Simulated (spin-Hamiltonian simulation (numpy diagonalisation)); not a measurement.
# Low-spin Co²⁺: resonance fields against angle

Each point is a computed resonance of low-spin Co²⁺ at 9.5 GHz for one direction of the field in the zx plane; larger points absorb more strongly. Spin S = 1/2; g⊥ = 2.2642 and g∥ = 1.9951; A⊥(⁵⁹Co) = 52.9 MHz and A∥(⁵⁹Co) = 236 MHz.

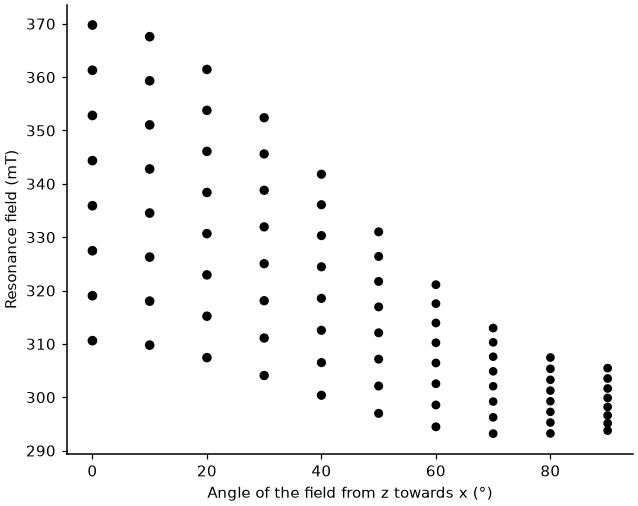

The ⁵⁹Co nucleus, with spin 7/2, splits the resonance into eight. With the field along z the lines run from 310.6 to 369.8 mT, so |A| = g μ_B ΔB/h = 236 MHz for a mean step of 8.45 mT. With the field along x the lines run from 293.7 to 305.5 mT, so |A| = g μ_B ΔB/h = 53.0 MHz for a mean step of 1.67 mT.
